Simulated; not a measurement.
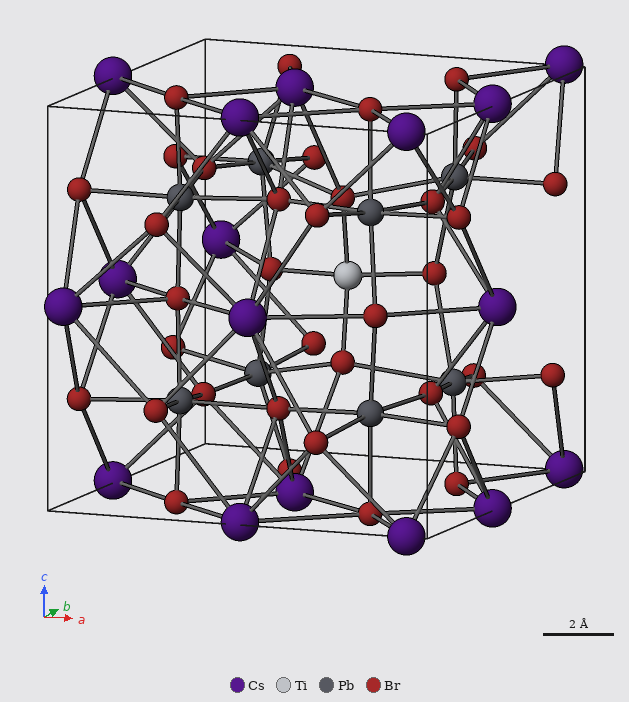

**Figure 1.** The structure as given in the input (ball-and-stick view of the cell of the calculation, seen slightly off an axis).

# Single-point calculation, with input and output: Cs7TiPb8Br24 (charge +1) (part 1 of 2)

- system: Cs7TiPb8Br24 (defect cell, 40 atoms in the cell, total charge +1)
- method: DFT, HSE06, PAW, plane waves (unnamed code)

**The input**
```yaml
crystal:
  lattice:
    - [11.763330, 0.000000, 0.000000]
    - [0.000000, 11.763330, 0.000000]
    - [0.000000, 0.000000, 11.763330]
  atoms:
    - { symbol: Cs, position: [0.943481, 0.003954, 0.001544] }
    - { symbol: Cs, position: [0.034646, 0.015871, 0.504457] }
    - { symbol: Cs, position: [0.983953, 0.452876, 0.999012] }
    - { symbol: Cs, position: [0.999463, 0.445954, 0.498866] }
    - { symbol: Cs, position: [0.489641, 0.041119, 0.999231] }
    - { symbol: Cs, position: [0.496826, 0.072427, 0.499418] }
    - { symbol: Cs, position: [0.456851, 0.466904, 0.000224] }
    - { symbol: Ti, position: [0.495027, 0.712540, 0.498052] }
    - { symbol: Pb, position: [0.246505, 0.245659, 0.248910] }
    - { symbol: Pb, position: [0.247430, 0.246299, 0.751071] }
    - { symbol: Pb, position: [0.243830, 0.746587, 0.233400] }
    - { symbol: Pb, position: [0.253492, 0.745134, 0.756981] }
    - { symbol: Pb, position: [0.748121, 0.246016, 0.251805] }
    - { symbol: Pb, position: [0.748945, 0.245191, 0.748743] }
    - { symbol: Pb, position: [0.758688, 0.743630, 0.246591] }
    - { symbol: Pb, position: [0.763836, 0.742680, 0.755549] }
    - { symbol: Br, position: [0.242976, 0.231631, 0.000048] }
    - { symbol: Br, position: [0.237181, 0.253353, 0.499946] }
    - { symbol: Br, position: [0.321807, 0.759944, 0.995431] }
    - { symbol: Br, position: [0.282777, 0.735786, 0.494877] }
    - { symbol: Br, position: [0.741203, 0.260535, 0.000565] }
    - { symbol: Br, position: [0.775744, 0.211135, 0.500410] }
    - { symbol: Br, position: [0.777702, 0.721263, 0.000584] }
    - { symbol: Br, position: [0.684948, 0.804005, 0.500969] }
    - { symbol: Br, position: [0.996915, 0.206632, 0.242438] }
    - { symbol: Br, position: [0.997625, 0.206675, 0.759749] }
    - { symbol: Br, position: [0.998658, 0.798578, 0.271759] }
    - { symbol: Br, position: [0.005306, 0.798361, 0.744617] }
    - { symbol: Br, position: [0.496387, 0.269689, 0.242733] }
    - { symbol: Br, position: [0.497145, 0.268906, 0.759786] }
    - { symbol: Br, position: [0.497081, 0.674132, 0.289237] }
    - { symbol: Br, position: [0.504748, 0.656810, 0.700136] }
    - { symbol: Br, position: [0.287143, 0.994944, 0.268571] }
    - { symbol: Br, position: [0.289060, 0.995610, 0.728185] }
    - { symbol: Br, position: [0.203438, 0.498997, 0.219627] }
    - { symbol: Br, position: [0.205269, 0.498935, 0.779098] }
    - { symbol: Br, position: [0.710085, 0.992636, 0.218829] }
    - { symbol: Br, position: [0.713156, 0.992398, 0.780844] }
    - { symbol: Br, position: [0.803778, 0.495599, 0.264007] }
    - { symbol: Br, position: [0.808485, 0.495078, 0.737823] }
  symmetry: { detect: false }
kpoints:
  mp_grid: { grid: [1, 1, 1], shift: [0.25, 0.25, 0.25] }
hamiltonian:
  xc: hse06
total_charge: 1
scf:
  occupations: { method: fermi_dirac, width: 0.01 }
output:
  forces: true
  eigenvalues: true
  populations: true
  charged_corrections: { epsilon: 20 }
  eigenstates: { kpoints: [[0.25, 0.25, 0.25]], e_range: [-6.0, 6.0], localisation: true }
```

Run on 8 threads of Intel Xeon, 16 GiB of memory available, shared host.

Command:
```bash
dft run in.yaml --threads 8 --pin off --max-ram 15200MiB --runs-dir r --events-out ev --progress --plain
```

**What the program printed**
```
Pseudopotentials: kind: paw
Functional definition: HSE06
  parameter a = 0.25
  parameter omega = 0.11/bohr
  exchange = pbe_x - a*pbe_x_sr(omega) + a*exact_x_sr(omega)
  correlation = pbe_c
Crystal: 40 atoms, lattice volume = 1627.762 Å³
Basis set: ecut = 420 eV, 31799 PW (Γ), exchange–correlation on 160×160×160 points (8 copies of the dense FFT grid, shifted against one another)
Bands: 217, of which v1, the nominal top of the filled ones, is band 177 counted from 1 (176 counted from 0)
Symmetry: 1 space group operations
k-points: 1
Non-local potential: Cs, projectors of the file, l = 0: 3, l = 1: 2, l = 2: 2, l = 3: 2
Non-local potential: Ti, projectors of the file, l = 0: 3, l = 1: 2, l = 2: 3, l = 3: 1
Non-local potential: Pb, projectors of the file, l = 0: 2, l = 1: 2, l = 2: 2, l = 3: 2
Non-local potential: Br, projectors of the file, l = 0: 2, l = 1: 2, l = 2: 2
PAW form: soft (Blöchl's): semilocal exchange-correlation on the pseudo side does not see the compensation charge
PAW frozen core: Cs, regenerated for the run's functional, and the local potential with it (the file was generated under x = pbe(κ = 0.804, μ = 0.2195149727645171), c = pbe(β = 0.06672455060314922))
PAW frozen core: Ti, regenerated for the run's functional, and the local potential with it (the file was generated under x = pbe(κ = 0.804, μ = 0.2195149727645171), c = pbe(β = 0.06672455060314922))
PAW frozen core: Pb, regenerated for the run's functional, and the local potential with it (the file was generated under x = pbe(κ = 0.804, μ = 0.2195149727645171), c = pbe(β = 0.06672455060314922))
PAW frozen core: Br, regenerated for the run's functional, and the local potential with it (the file was generated under x = pbe(κ = 0.804, μ = 0.2195149727645171), c = pbe(β = 0.06672455060314922))
PAW one-centre angular grid: Cs, 194 points (default); XC on 96 Gauss nodes
PAW one-centre angular grid: Ti, 590 points (default); XC on 64 Gauss nodes
PAW one-centre angular grid: Pb, 590 points (default); XC on 64 Gauss nodes
PAW one-centre angular grid: Br, 110 points (default); XC on 64 Gauss nodes
Initial density: superposition of atomic densities (neutral atoms scaled as one to the charged cell's electrons: chi_scale 0, normalization atom), corrected by the library's trained network
Initial wavefunctions: pseudopotential atomic-orbital guess
Functional: x = pbe(κ = 0.804, μ = 0.2195149727645171), c = pbe(β = 0.06672455060314922), warm-up for x = pbe(κ = 0.804, μ = 0.2195149727645171) + 0.25 (exact − pbe) at short range (hse, ω = 0.20786987370883472 Å⁻¹), c = pbe(β = 0.06672455060314922); HSE06 as pw.x's `hse` composes it (authors' and Libxc's form: `xc: wpbeh`)
SCF iter   1: F=—  HF=-204295.646539 eV  |F-HF|=—  |Δ(HF+E_count)|=         —  Δρ=9.49e-3  dr2=1.13e0  ethr=1.77e-3  ⟨swp⟩=20.0  Hψ=1097  notcnv=1
preconditioner: auto → none  [insulator: Δε(μ)=0.213 eV  Ē_g=7.694 eV  σ=0.010 eV  W_gap=1.00  n_scr=250 (ndim 8)  ℏωp=13.1 eV  f_vac=0.116  D(μ)=0.01/eV (n_scr^D=0)]
SCF iter   2: F=—  HF=-204296.661234 eV  |F-HF|=—  |Δ(HF+E_count)|=    1.01e0  Δρ=1.99e-2  dr2=1.82e1  ethr=3.20e-4  ⟨swp⟩=10.0  Hψ=614  notcnv=0  defer=3  recentre
SCF iter   3: F=—  HF=-204295.601967 eV  |F-HF|=—  |Δ(HF+E_count)|=    1.06e0  Δρ=7.97e-3  dr2=1.17e0  ethr=3.20e-4  ⟨swp⟩=10.0  Hψ=608  notcnv=0
SCF iter   4: F=—  HF=-204295.516159 eV  |F-HF|=—  |Δ(HF+E_count)|=   8.58e-2  Δρ=7.52e-3  dr2=5.98e-1  ethr=3.20e-4  ⟨swp⟩=4.0  Hψ=440  notcnv=0
SCF iter   5: F=—  HF=-204295.537105 eV  |F-HF|=—  |Δ(HF+E_count)|=   2.09e-2  Δρ=1.10e-2  dr2=1.20e0  ethr=1.69e-4  ⟨swp⟩=2.0  Hψ=434  notcnv=0
SCF iter   6: F=—  HF=-204295.583647 eV  |F-HF|=—  |Δ(HF+E_count)|=   4.65e-2  Δρ=1.39e-2  dr2=1.86e0  ethr=1.69e-4  ⟨swp⟩=2.0  Hψ=434  notcnv=0
SCF iter   7: F=—  HF=-204295.518319 eV  |F-HF|=—  |Δ(HF+E_count)|=   6.53e-2  Δρ=8.81e-3  dr2=7.77e-1  ethr=1.69e-4  ⟨swp⟩=2.0  Hψ=434  notcnv=0
SCF iter   8: F=—  HF=-204295.487572 eV  |F-HF|=—  |Δ(HF+E_count)|=   3.07e-2  Δρ=3.76e-3  dr2=1.68e-1  ethr=1.69e-4  ⟨swp⟩=3.0  Hψ=439  notcnv=0
SCF iter   9: F=—  HF=-204295.494804 eV  |F-HF|=—  |Δ(HF+E_count)|=   7.23e-3  Δρ=4.30e-3  dr2=1.69e-1  ethr=4.74e-5  ⟨swp⟩=8.0  Hψ=528  notcnv=0  defer=2
SCF iter  10: F=—  HF=-204295.488948 eV  |F-HF|=—  |Δ(HF+E_count)|=   5.86e-3  Δρ=3.66e-3  dr2=1.24e-1  ethr=4.74e-5  ⟨swp⟩=6.0  Hψ=448  notcnv=0
SCF iter  11: F=—  HF=-204295.481910 eV  |F-HF|=—  |Δ(HF+E_count)|=   7.04e-3  Δρ=2.17e-3  dr2=4.18e-2  ethr=3.49e-5  ⟨swp⟩=2.0  Hψ=434  notcnv=0
iter 12 solved again at ethr=6.34e-7 eV; its pass at ethr=1.18e-5 eV (dr2=2.24e-3 eV) is discarded
SCF iter  12: F=—  HF=-204295.479240 eV  |F-HF|=—  |Δ(HF+E_count)|=   2.67e-3  Δρ=5.00e-4  dr2=2.15e-3  ethr=6.34e-7  ⟨swp⟩=8.0  Hψ=932  notcnv=0
SCF iter  13: F=—  HF=-204295.479201 eV  |F-HF|=—  |Δ(HF+E_count)|=   3.94e-5  Δρ=4.23e-4  dr2=1.66e-3  ethr=6.09e-7  ⟨swp⟩=3.0  Hψ=396  notcnv=0
SCF iter  14: F=—  HF=-204295.479148 eV  |F-HF|=—  |Δ(HF+E_count)|=   5.32e-5  Δρ=1.94e-4  dr2=3.43e-4  ethr=4.70e-7  ⟨swp⟩=2.0  Hψ=401  notcnv=0
SCF iter  15: F=—  HF=-204295.479130 eV  |F-HF|=—  |Δ(HF+E_count)|=   1.80e-5  Δρ=1.01e-4  dr2=1.01e-4  ethr=9.69e-8  ⟨swp⟩=3.0  Hψ=396  notcnv=0
SCF iter  16: F=—  HF=-204295.479125 eV  |F-HF|=—  |Δ(HF+E_count)|=   4.95e-6  Δρ=2.87e-5  dr2=1.30e-5  ethr=2.85e-8  ⟨swp⟩=4.0  Hψ=399  notcnv=0
SCF iter  17: F=—  HF=-204295.479125 eV  |F-HF|=—  |Δ(HF+E_count)|=   1.26e-7  Δρ=3.02e-5  dr2=9.03e-6  ethr=3.66e-9  ⟨swp⟩=3.0  Hψ=399  notcnv=0
SCF iter  18: F=—  HF=-204295.479124 eV  |F-HF|=—  |Δ(HF+E_count)|=   2.72e-7  Δρ=7.96e-6  dr2=7.60e-7  ethr=2.55e-9  ⟨swp⟩=2.0  Hψ=395  notcnv=0
SCF iter  19: F=-204295.479124 eV  HF=-204295.479124 eV  |F-HF|=7.96e-8  |Δ(HF+E_count)|=   4.15e-8  Δρ=3.11e-6  dr2=1.25e-7  ethr=2.15e-10  ⟨swp⟩=5.0  Hψ=429  notcnv=0
Initial density: handed on by an earlier stage of this run
Initial wavefunctions: those handed on with the density
Functional: x = pbe(κ = 0.804, μ = 0.2195149727645171) + 0.25 (exact − pbe) at short range (hse, ω = 0.20786987370883472 Å⁻¹), c = pbe(β = 0.06672455060314922); HSE06 as pw.x's `hse` composes it (authors' and Libxc's form: `xc: wpbeh`)
Exchange kernel: α = 0.2500, screened, ω = 0.2079 Å⁻¹, Wigner–Seitz truncation, v(0) = 972.7864 eV·Å³, q-mesh 1×1×1, nearest image of the exchange supercell L = 11.76 Å, pair-density grid 54×54×54, without the augmentation charges, whose exchange is taken in its separable form (sized by the pseudopotential files, 80×80×80 at the most)
Frozen-core exchange: fock
preconditioner: auto → none  [insulator: Δε(μ)=1.421 eV  Ē_g=9.074 eV  σ=0.010 eV  W_gap=1.00  n_scr=250 (ndim 8)  ℏωp=13.1 eV  f_vac=0.120  D(μ)=0.00/eV (n_scr^D=0)]
hybrid outer 1: dexx = +1.815e-1 eV, tail = 1.88e-4 eV
preconditioner: auto → none  [insulator: Δε(μ)=1.702 eV  Ē_g=9.059 eV  σ=0.010 eV  W_gap=1.00  n_scr=250 (ndim 8)  ℏωp=13.1 eV  f_vac=0.125  D(μ)=0.00/eV (n_scr^D=0)]
SCF iter  13: F=—  HF=-204405.835228 eV  |F-HF|=—  |Δ(HF+E_count)|=   2.33e-9  Δρ=2.60e-7  dr2=2.05e-9  ethr=5.08e-12 (applied; sched 1.00e-12)  ⟨swp⟩=5.0  Hψ=400  notcnv=0
SCF iter  14: F=—  HF=-204405.835228 eV  |F-HF|=—  |Δ(HF+E_count)|=  9.31e-10  Δρ=2.34e-7  dr2=2.07e-9  ethr=5.08e-12 (applied; sched 1.00e-12)  ⟨swp⟩=4.0  Hψ=400  notcnv=0
SCF iter  15: F=—  HF=-204405.835228 eV  |F-HF|=—  |Δ(HF+E_count)|=  4.66e-10  Δρ=1.47e-7  dr2=7.11e-10  ethr=5.03e-12 (applied; sched 1.00e-12)  ⟨swp⟩=4.0  Hψ=396  notcnv=0
SCF iter  16: F=—  HF=-204405.835228 eV  |F-HF|=—  |Δ(HF+E_count)|=  7.86e-10  Δρ=1.05e-7  dr2=2.17e-10  ethr=5.03e-12 (applied; sched 1.00e-12)  ⟨swp⟩=4.0  Hψ=396  notcnv=0
SCF iter  17: F=-204405.835228 eV  HF=-204405.835228 eV  |F-HF|=8.73e-11  |Δ(HF+E_count)|=  3.20e-10  Δρ=7.37e-8  dr2=1.27e-10  ethr=5.03e-12 (applied; sched 1.00e-12)  ⟨swp⟩=4.0  Hψ=396  notcnv=0
SCF 3 converged in 17 iterations: F = -204405.835228 eV  dr2 = 1.27e-10
  Residual-converged pass: ⟨swp⟩=4.0  Hψ=526  notcnv=0  max |occ|·‖R‖ = 2.6e-7 eV (tolerance 2.7e-7 eV)  dr2=1.48e-10  dr2_onsite=1.13e-11  max |Δocc| = 0.0e0
  greatest PAW one-centre occupation: 0.999 electrons in one spin orbital (limit 2), on the Ti atom at site 7 (counted from 0), in its partial waves of l = 0
hybrid outer 2: dexx = +9.301e-5 eV, tail = 5.24e-7 eV, Δε = 3.78e-3 eV (about 5.76e-4 eV left of the loop's levels), ΔF = 7.00e-3 eV/Å (tail 4.04e-3)
```
